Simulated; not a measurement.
**GeH (chair-type functionalised monolayer): band gap by G0W0 on LDA**

Wanted: the fundamental gap of GeH (chair-type functionalised monolayer) with a many-body correction, and what it costs.

Main program and level: unnamed code; LDA, then G0W0 on it, plane waves, PAW.

## Step 1: Starting point

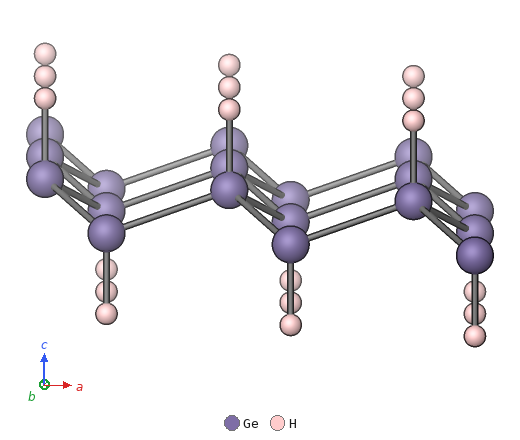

The cell as given, nearly edge on (germanium purple, hydrogen pink). 3×3×1 cells are drawn.

The cell holds 4 atoms: 2 Ge and 2 H. Its edges and angles: a = 3.919 Å, b = 3.919 Å, c = 34.800 Å, α = 90.0°, β = 90.0°, γ = 120.0°. It derives from Ge1H1. Vacuum lies along c.

The start is a generated structure, not a measured one. The Coulomb interaction is cut off across the vacuum.

## Step 2: Relaxing the structure

Gaps follow bond lengths, so the structure is brought to rest first.

This step: DFT, LDA, plane waves, PAW; PAW set soft_1.

input.yaml reads:

```yaml
crystal:
  lattice:
    - [3.9192, 0.0, 0.0]
    - [-1.9596, 3.3941267625, 0.0]
    - [0.0, 0.0, 34.8]
  atoms:
    - { symbol: Ge, position: [0.3333333333, 0.6666666667, 0.5114942529] }
    - { symbol: Ge, position: [0.6666666667, 0.3333333333, 0.4885057471] }
    - { symbol: H, position: [0.3333333333, 0.6666666667, 0.5543936782] }
    - { symbol: H, position: [0.6666666667, 0.3333333333, 0.4456063218] }
  periodic: [true, true, false]
kpoints:
  mp_grid: { grid: [6, 6, 1] }
hamiltonian:
  xc: lda
  pseudopotentials: { kind: paw, paw: { folder: soft_1 }, xc_functional: pbe }
scf:
  occupations: { method: fermi_dirac, width: 0.02 }
relax:
  f_tol: 0.01
  max_steps: 100
  cell: {}
output:
  write_density: true
  write_potential: true
  elf: true
  volumetric_format: npy
```

Started as:

```sh
$ dft run input.yaml --threads 2 --pin off --max-ram 73728MiB --backend cuda --events-out ev --progress --plain --runs-dir out --devices 1 --max-vram 13GiB
```

Numbers of over 12 decimals in the logs are rounded to 6 here.

Output:

```text
GPUs: using 1 of 1 available (devices: 1).
Engine: dft, x86_64-unknown-linux-gnu
Pseudopotentials: kind: paw
Pseudopotential: Ge, paw, valence charge 14, recommended cutoff 420 eV (normal), soft_1/Ge.paw
Pseudopotential: H, paw, valence charge 1, recommended cutoff 420 eV (normal), soft_1/H.paw
Functional definition: SPW92
  exchange = slater_x
  correlation = pw_c
device memory: the entry about to start is reckoned to put 2.0 GiB on a device that reports 42.3 GiB free (of which the cap on the GPU budget leaves the run 13.0 GiB)
GPU FFT provider: cuFFT
GPU libraries: cuBLAS 13.8.2, cuFFT 12.4.0, cuSOLVER 12.3.4
Crystal: 4 atoms, lattice volume = 462.919 Å³
Basis set: ecut = 420 eV, 9189 PW (Γ)
Bands: 19, of which v1, the nominal top of the filled ones, is band 15 counted from 1 (14 counted from 0)
Symmetry: 12 space group operations
Space group: P-3m1 (ITA 164), of the structure as read, at distance tolerance 7.7e-5 Å
k-points: 7 of 36
Non-local potential: Ge, projectors of the file, l = 0: 2, l = 1: 2, l = 2: 3, l = 3: 1
Non-local potential: H, projectors of the file, l = 0: 2, l = 1: 1
PAW form: soft (Blöchl's): semilocal exchange-correlation on the pseudo side does not see the compensation charge
PAW frozen core: Ge, regenerated for the run's functional, and the local potential with it (the file was generated under x = pbe(κ = 0.804, μ = 0.219515), c = pbe(β = 0.066725))
PAW one-centre angular grid: Ge, 590 points (default); XC on 64 Gauss nodes
PAW one-centre angular grid: H, 110 points (default); XC on 64 Gauss nodes
Initial density: superposition of atomic densities (neutral atoms: chi_scale 0, normalization atom)
Initial wavefunctions: pseudopotential atomic-orbital guess
GPU buffer pool allocated for 174960 grid points (all kernels)
GPU transforms: local potential and band sums: pruned to the plane-wave sphere, on 25×27×240
Functional: x = slater, c = lda
SCF iter   1: F=—  HF=-8462.694797 eV  |F-HF|=—  |Δ(HF+E_count)|=         —  Δρ=2.07e-2  dr2=1.86e0  ethr=3.10e-3  ⟨swp⟩=10.4  Hψ=897  notcnv=0
preconditioner: auto → Resta (q_TF=auto, 1.729 Å⁻¹)  ε∞=1.3  [insulator: Δε(μ)=1.607 eV  Ē_g=9.965 eV  σ=0.020 eV  W_gap=1.00  n_scr=18 (ndim 8)  ℏωp=5.5 eV  f_vac=0.812  D(μ)=0.00/eV (n_scr^D=0)  ε∞_Penn≈1.3  vacuum switching on, ρ_ref=7.2e-3 e/Å³]
SCF iter   2: F=—  HF=-8462.102100 eV  |F-HF|=—  |Δ(HF+E_count)|=   5.93e-1  Δρ=8.54e-3  dr2=2.98e-1  ethr=3.10e-3  ⟨swp⟩=3.4  Hψ=276  notcnv=0
SCF iter   3: F=—  HF=-8461.997096 eV  |F-HF|=—  |Δ(HF+E_count)|=   1.05e-1  Δρ=1.13e-3  dr2=2.26e-3  ethr=9.94e-4  ⟨swp⟩=4.0  Hψ=271  notcnv=0
SCF iter   4: F=—  HF=-8461.995735 eV  |F-HF|=—  |Δ(HF+E_count)|=   1.36e-3  Δρ=3.14e-4  dr2=2.50e-4  ethr=7.52e-6  ⟨swp⟩=3.3  Hψ=322  notcnv=0
SCF iter   5: F=—  HF=-8461.995703 eV  |F-HF|=—  |Δ(HF+E_count)|=   3.19e-5  Δρ=1.19e-4  dr2=4.29e-5  ethr=8.35e-7  ⟨swp⟩=2.1  Hψ=234  notcnv=0
SCF iter   6: F=—  HF=-8461.995763 eV  |F-HF|=—  |Δ(HF+E_count)|=   5.99e-5  Δρ=2.52e-5  dr2=2.99e-6  ethr=1.43e-7  ⟨swp⟩=2.0  Hψ=238  notcnv=0
SCF iter   7: F=—  HF=-8461.995761 eV  |F-HF|=—  |Δ(HF+E_count)|=   1.56e-6  Δρ=5.93e-6  dr2=1.16e-7  ethr=9.97e-9  ⟨swp⟩=2.3  Hψ=240  notcnv=0
SCF iter   8: F=-8461.995761 eV  HF=-8461.995761 eV  |F-HF|=1.44e-9  |Δ(HF+E_count)|=   4.34e-8  Δρ=7.65e-7  dr2=3.91e-9  ethr=3.33e-10  ⟨swp⟩=11.4  Hψ=1133  notcnv=0
SCF 1 converged in 8 iterations: F = -8461.995761 eV  dr2 = 3.91e-9
  Residual-converged pass: ⟨swp⟩=1.0  Hψ=161  notcnv=0  max |occ|·‖R‖ = 6.7e-9 eV (tolerance 1.0e-8 eV)  dr2=3.91e-9  dr2_onsite=3.85e-10  max |Δocc| = 1.6e-25
  greatest PAW one-centre occupation: 0.998 electrons in one spin orbital (limit 2), on the Ge atom at site 1 (counted from 0), in its partial waves of l = 2
relax step   1: F+E_penalty+E_count = -8461.99576128 eV  Δ(F+E_penalty+E_count) = +0.000e0 eV  max|allowed force component| = 1.086e0 eV/Å  Δτ_max = 0.0000 Å  P = +0.410 N/m  Ω = 462.919 Å³  fix = [c, alpha, beta]  reactions: c +0.000 N/m  (8 SCF iters, dr2 threshold 1.00e-7 eV, accepted)
[...]
relax step   2: F+E_penalty+E_count = -8462.03864257 eV  Δ(F+E_penalty+E_count) = -4.288e-2 eV  max|allowed force component| = 2.570e-1 eV/Å  Δτ_max = 0.0445 Å  P = +0.350 N/m  Ω = 471.388 Å³  energy of the carried Pulay correction = -5.577e-4 eV  fix = [c, alpha, beta]  reactions: c +0.000 N/m  (5 SCF iters, dr2 threshold 4.00e-7 eV, accepted)
[...]
relax step   3: F+E_penalty+E_count = -8462.04495295 eV  Δ(F+E_penalty+E_count) = -6.310e-3 eV  max|allowed force component| = 1.811e-2 eV/Å  Δτ_max = 0.0280 Å  P = +0.166 N/m  Ω = 471.798 Å³  energy of the carried Pulay correction = -5.845e-4 eV  fix = [c, alpha, beta]  reactions: c +0.000 N/m  (5 SCF iters, dr2 threshold 4.00e-7 eV, accepted)
[...]
relax step   4: F+E_penalty+E_count = -8462.04513813 eV  Δ(F+E_penalty+E_count) = -1.852e-4 eV  max|allowed force component| = 1.768e-2 eV/Å  Δτ_max = 0.0019 Å  P = +0.085 N/m  Ω = 473.008 Å³  energy of the carried Pulay correction = -6.633e-4 eV  fix = [c, alpha, beta]  reactions: c +0.000 N/m  (4 SCF iters, dr2 threshold 3.61e-8 eV, accepted)
[...]
relax step   5: F+E_penalty+E_count = -8462.04515889 eV  Δ(F+E_penalty+E_count) = -2.076e-5 eV  max|allowed force component| = 4.125e-4 eV/Å  Δτ_max = 0.0005 Å  P = +0.008 N/m  Ω = 473.950 Å³  energy of the carried Pulay correction = -7.244e-4 eV  fix = [c, alpha, beta]  reactions: c +0.000 N/m  (4 SCF iters, dr2 threshold 1.95e-8 eV, accepted)
[...]
relax step   6: F+E_penalty+E_count = -8462.04591317 eV  Δ(F+E_penalty+E_count) = -7.543e-4 eV  max|allowed force component| = 6.782e-4 eV/Å  Δτ_max = 0.0000 Å  P = +0.011 N/m  Ω = 473.950 Å³  fix = [c, alpha, beta]  reactions: c +0.000 N/m  stress off target by 1.13e-2 N/m on what of the cell is left free  SCF on the basis re-selected at this cell (its energy is not comparable with the rows above)  (6 SCF iters)
basis re-selected at this cell: Δ(F+E_penalty+E_count) = -7.543e-4 eV, ΔP = +0.004 N/m vs the last step (what re-selecting the basis moved, of the pressure what is left beyond the Pulay correction that the steps carried, after the strain that the cell walked since its last selection, with what the two solves' SCF thresholds leave and, on support functions, any second-order correction that the steps lacked; it is no m [...]
WARN: The output density's exchange-correlation potential varies sharply where the density is thin. Do not read a vacuum level from v_tot or v_xc, or from such a field of the output density. On a cell that repeats whose density bears no net charge and no dipole along the vacuum's axis use v_es (v_loc + v_h of the components); under efield.dipole_correction with no amplitude use v_es + v_field, which holds any externa [...]
SCF converged after 6 iterations
Free energy (F): -8462.045913 eV
Harris-Foulkes:  -8462.045913 eV  (|F-HF|=2.56e-9)
Internal energy: -8462.045913 eV  (E = F + TS)
E sigma→0 (E₀):  -8462.045913 eV
Fermi energy:    -4.337946 eV
--- Per-component energies (eV) ---
  E_band       = -679.963319
  E_kinetic    = 212.011321
  E_local      = -51460.065011  (includes V_loc(G=0)·N_el)
  E_nonlocal   = 445.410804
  E_hartree    = 25435.762855
  E_xc         = -158.965344
  E_vxc        = -152.414003  (∫ρ·V_xc dr)
  E_paw        = -3872.580832  (= ΣΔE_a)
  E_vpaw       = -596.430471  (= ΣTr[D̂ρ^β])
  E_aug_tail   = -0.001776  (compensation charges beyond the density's cutoff)
  E_ewald      = 20932.565418
  E_core_change = 3.816653  (= ΣΔE_core)
  E_smearing   = -0.000000  (= −TS)
  E_closure    = -0.000000  (closes the sum)
  Σ components = -8462.045913   (vs F -8462.045913, Δ=0.00e0)
--- Forces (eV/Å), atoms counted from 1 ---
  atom   1  Ge     0.00000000    -0.00000000     0.00002551
  atom   2  Ge    -0.00000000     0.00000000    -0.00002551
  atom   3  H      0.00000000     0.00000000    -0.00067817
  atom   4  H     -0.00000000    -0.00000000     0.00067817
  max |Σ_I F_I| component: 1.08e-19 eV/Å
--- 2D stress c σ (N/m, compression-positive) ---
        0.011294      -0.000000      -0.000000
       -0.000000       0.011294      -0.000000
       -0.000000      -0.000000       0.000000
  P = ½ c Tr σ = 0.0113 N/m
--- Band table (eV; the first three rows and the last of 7) ---
  k-point 0: bands = [... 11 lower, -11.3064, -7.4315, -4.9676, -4.9676, -3.7222, -1.2116, -0.7593, -0.7593]
  k-point 1: bands = [... 11 lower, -11.3243, -7.4560, -7.0755, -5.5282, -2.4608, -0.9455 (-0.9455°), -0.7859, 0.1166]
  k-point 2: bands = [... 11 lower, -11.8933, -8.5834, -7.5758, -6.2953, -2.9227, -0.8567, -0.3583, 0.6573]
  k-point 6: bands = [... 11 lower, -13.5661, -8.4889, -8.0654, -8.0654, -0.8848, -0.4355, -0.4355, 2.0943]
  ° read free of the cell's end (the report's vacuum.weakly_bound_levels)
--- Relaxed structure (5 steps of the walk, 5 accepted, 1 SCFs on fresh bases) ---
  F+E_penalty+E_count = -8462.04591317 eV   max|allowed force component| = 6.782e-4 eV/Å   (the final SCF, on the basis selected at the relaxed cell)
  cell:  # Å, volume = 473.9501 Å³
    - [3.965622, 0.0, 0]
    - [-1.982811, 3.434330, 0]
    - [0, 0, 34.8]
  atoms:
    - { symbol: Ge, position: [0.333333, 0.666667, 0.510497] }
    - { symbol: Ge, position: [0.666667, 0.333333, 0.489503] }
    - { symbol: H, position: [0.333333, 0.666667, 0.554769] }
    - { symbol: H, position: [0.666667, 0.333333, 0.445231] }
```

Elapsed: 11 s, on 1 × NVIDIA H100 80GB HBM3 (shared by 6 runs) with 2 threads of AMD EPYC 7R13 (Zen 3), shared host; peak memory 1 GiB; 11 s of CPU time.

Step by step:

```csv
step,energy less that of the first step (eV),largest force component (eV/Å),volume (Å³)
1,0.0000,1.0861,462.92
2,-0.0429,0.2570,471.39
3,-0.0492,0.0181,471.80
4,-0.0494,0.0177,473.01
5,-0.0494,0.0004,473.95
6*,-0.0502,0.0007,473.95
```

Relaxation steps marked * repeat the geometry before them on a plane-wave basis chosen anew for their cell, so energy and pressure can jump there.

Forces are held to the 12 operations that the run works with; a distortion that breaks them can't arise in this run.

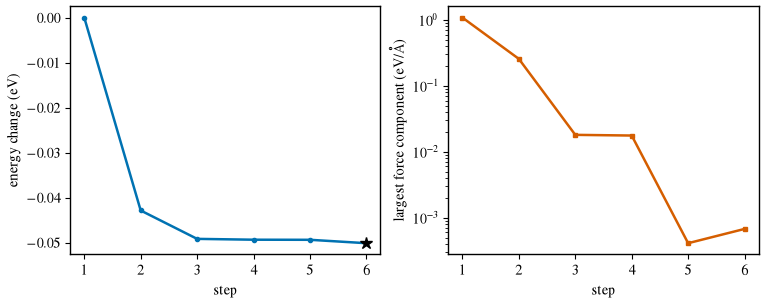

Energy and largest force along the relaxation. Stars mark steps on a basis chosen anew.

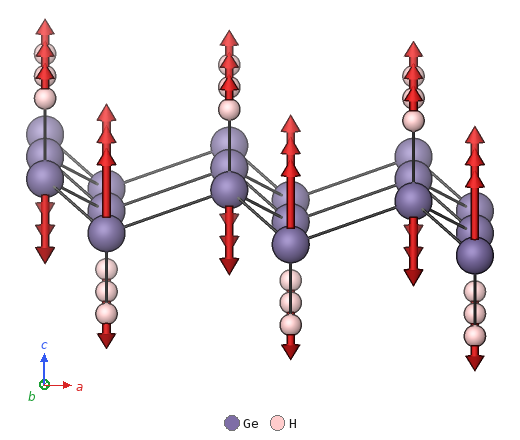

Displacements in the relaxation, exaggerated, measured against the changing cell; the longest in the cell stands for 0.03 Å. 3×3×1 cells are drawn.

```
cell as run  before  after  change
      a (Å)   3.919  3.966  +1.2 %
      b (Å)   3.919  3.966  +1.2 %
```

The atoms that moved most (Å, along periodic axes as changes of fractional coordinates times the final cell, across vacuum about the mean position):

```csv
atom,dx,dy,dz,length
Ge2,0.000,0.000,0.035,0.035
Ge1,0.000,0.000,-0.035,0.035
H4,0.000,0.000,-0.013,0.013
H3,0.000,0.000,0.013,0.013
```

The relaxed structure:

```cif
data_structure
_symmetry_space_group_name_H-M 'P 1'
_symmetry_Int_Tables_number 1
_cell_length_a 3.9656
_cell_length_b 3.9656
_cell_length_c 34.8000
_cell_angle_alpha 90.000
_cell_angle_beta 90.000
_cell_angle_gamma 120.000
_cell_volume 473.95
loop_
_atom_site_label
_atom_site_type_symbol
_atom_site_fract_x
_atom_site_fract_y
_atom_site_fract_z
_atom_site_occupancy
Ge1 Ge 0.33333 0.66667 0.51050 1
Ge2 Ge 0.66667 0.33333 0.48950 1
H3 H 0.33333 0.66667 0.55477 1
H4 H 0.66667 0.33333 0.44523 1
```

## Step 3: Bands along the symmetry lines

Levels along a band path, at the cheap level, show where the edges lie and whether the meshes to come will hold them.

The cell differs from the one that the last finished run ended in (c 34.800 → 30.800 Å).

input.yaml reads:

```yaml
crystal:
  lattice:
    - [3.9656224036, 0.0, 0.0]
    - [-1.9828112018, 3.4343297434, 0.0]
    - [0.0, 0.0, 30.8]
  atoms:
    - { symbol: Ge, position: [0.3333333333, 0.6666666667, 0.5118603261] }
    - { symbol: Ge, position: [0.6666666667, 0.3333333333, 0.4881396739] }
    - { symbol: H, position: [0.3333333333, 0.6666666667, 0.5618823602] }
    - { symbol: H, position: [0.6666666667, 0.3333333333, 0.4381176398] }
  periodic: [true, true, false]
kpoints:
  mp_grid: { grid: [6, 6, 1] }
  band_path:
    path:
      - [0, 0, 0]
      - [0.5, 0, 0]
      - [0.3333333333333, 0.3333333333333, 0]
      - [0, 0, 0]
    npoints: 10
hamiltonian:
  xc: lda
  pseudopotentials: { kind: paw, paw: { folder: soft_1 }, xc_functional: pbe }
scf:
  occupations: { method: fermi_dirac, width: 0.02 }
  n_extra_bands: 5
output:
  eigenvalues: true
  forces: true
  stress: true
  write_density: true
  write_potential: true
  elf: true
  volumetric_format: npy
```

Output:

```text
[...]
GPUs: using 1 of 1 available (devices: 1).
[...]
GPU FFT provider: cuFFT
GPU libraries: cuBLAS 13.8.2, cuFFT 12.4.0, cuSOLVER 12.3.4
Crystal: 4 atoms, lattice volume = 419.473 Å³
Basis set: ecut = 420 eV, 8275 PW (Γ)
Bands: 20, of which v1, the nominal top of the filled ones, is band 15 counted from 1 (14 counted from 0)
Symmetry: 12 space group operations
[...]
k-points: 7 of 36
[...]
GPU buffer pool allocated for 157464 grid points (all kernels)
[...]
SCF iter   1: F=—  HF=-8462.674740 eV  |F-HF|=—  |Δ(HF+E_count)|=         —  Δρ=2.09e-2  dr2=1.72e0  ethr=3.10e-3  ⟨swp⟩=10.3  Hψ=946  notcnv=0
[...]
SCF iter   8: F=-8462.045873 eV  HF=-8462.045873 eV  |F-HF|=3.76e-9  |Δ(HF+E_count)|=   4.50e-8  Δρ=9.25e-7  dr2=1.97e-9  ethr=2.49e-10  ⟨swp⟩=10.1  Hψ=993  notcnv=0
SCF 1 converged in 8 iterations: F = -8462.045873 eV  dr2 = 1.97e-9
[...]
NSCF: frozen V_eff on 31 k-points, pencils in batches of 32, up to order 88
[...]
SCF converged after 8 iterations
Free energy (F): -8462.045873 eV
[...]
Internal energy: -8462.045873 eV  (E = F + TS)
E sigma→0 (E₀):  -8462.045873 eV
Fermi energy:    -4.337964 eV
[...]
--- Forces (eV/Å), atoms counted from 1 ---
  atom   1  Ge     0.00000000     0.00000000    -0.00009387
  atom   2  Ge    -0.00000000    -0.00000000     0.00009387
  atom   3  H      0.00000000    -0.00000000    -0.00059550
  atom   4  H     -0.00000000     0.00000000     0.00059550
  max |Σ_I F_I| component: 1.84e-17 eV/Å
--- 2D stress c σ (N/m, compression-positive) ---
        0.011329       0.000000       0.000000
        0.000000       0.011329       0.000000
        0.000000       0.000000       0.000000
  P = ½ c Tr σ = 0.0113 N/m
--- Band table (eV; the first three rows and the last of 7) ---
  k-point 0: bands = [... 11 lower, -11.3064, -7.4315, -4.9676, -4.9676, -3.7222, -1.2117 (-1.2117°), -0.7593, -0.7593, ... 1 higher]
  k-point 1: bands = [... 11 lower, -11.3244, -7.4561, -7.0755, -5.5282, -2.4609, -0.9456 (-0.9456°), -0.7860 (-0.7860°), 0.1194, ... 1 higher]
  k-point 2: bands = [... 11 lower, -11.8933, -8.5835, -7.5758, -6.2954, -2.9227, -0.8568, -0.3583 (-0.3583°), 0.6574, ... 1 higher]
  k-point 6: bands = [... 11 lower, -13.5662, -8.4889, -8.0655, -8.0655, -0.8848, -0.4355, -0.4355, 2.0942, ... 1 higher]
  ° read free of the cell's end (the report's vacuum.weakly_bound_levels)
```

Wall time 6.8 s (1 × NVIDIA H100 80GB HBM3 (shared by 6 runs) with 2 threads); peak memory 1 GiB; 6 s of CPU time.

Numbers from this step:

```
filled bands                    : 15
gap                             : 1.245 eV
valence top at                  : Γ
conduction bottom at            : Γ
least direct gap                : 1.245 eV
cell height                     : 30.80 Å
thickness between outer atoms   : 3.812 Å
ionisation potential (top face) : 4.968 eV
electron affinity (top face)    : 3.722 eV
```

The gap is direct, at Γ.

Electronic bands along the path, in eV, zero at the top of the highest nominally filled band:

| point | band 12 | band 13 | band 14 | band 15 | band 16 | band 17 | band 18 | band 19 |
| --- | --- | --- | --- | --- | --- | --- | --- | --- |
| Γ | -6.34 | -2.46 | 0.00 | 0.00 | 1.25 | 3.76 | 4.21 | 4.21 |
| M | -7.86 | -3.75 | -2.80 | -1.63 | 1.93 | 3.60 | 4.65 | 6.69 |
| K | -8.60 | -3.52 | -3.10 | -3.10 | 4.08 | 4.53 | 4.53 | 7.06 |
| Γ | -6.34 | -2.46 | 0.00 | 0.00 | 1.25 | 3.76 | 4.21 | 4.21 |

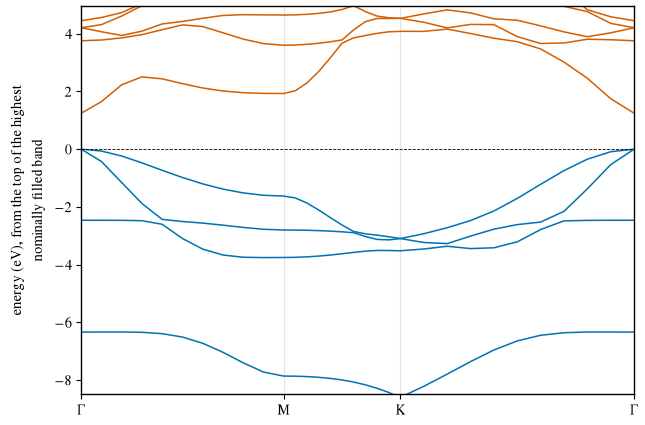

Electronic bands along the path; lines of filled and empty bands in two colours.

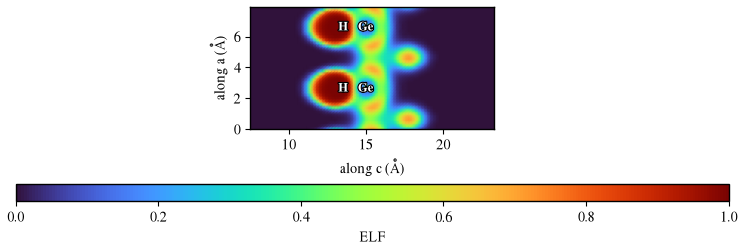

ELF in the ca plane at fractional y = 0.333, with atoms of Ge and H within 0.2 Å of it. It is the smooth field of the valence electrons, not physical close to the nuclei. The far vacuum is left out of the map.

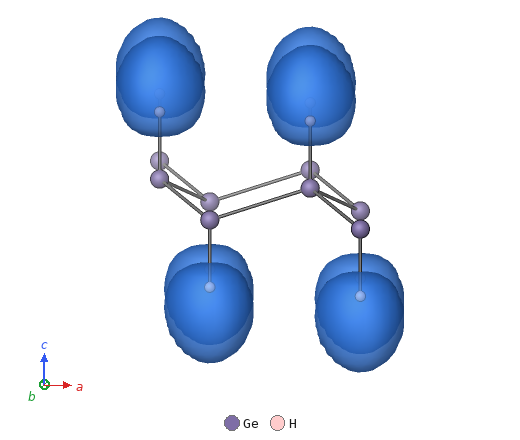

Surface of ELF = 0.85. 2×2×1 cells are drawn.

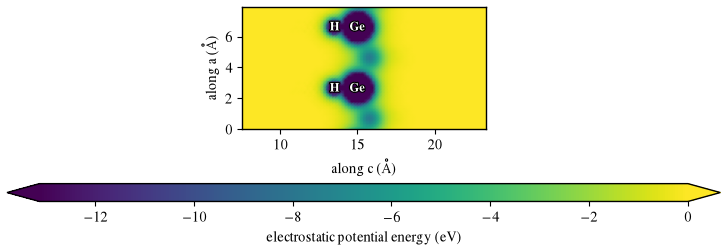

Electrostatic potential energy in the ca plane at fractional y = 0.333, with atoms of Ge and H within 0.2 Å of it. With pseudopotentials it is smooth inside the atoms' cores, unlike the true potential. The far vacuum is left out of the map.

[end of part 1 of 2]

[Paths, hosts, dates, memory and timing lines, banners, echoed tables and standing remarks are left out of the program output.]

[Logs are printed without paths, hosts, clocks, repeated set-up lines and the standing remarks that a program may print on its own settings, such as how far it seeks lower states.]

[Runs of the session that timed out or met a known fault of the program may be left out.]

[Cells called generated may have been cut or substituted from an entry of the Crystallography Open Database or the Materials Project.]

[Hosts, paths, dates, database ids (printed as entryN), source tags and the programs' standing remarks are cut or masked in the printed files.]
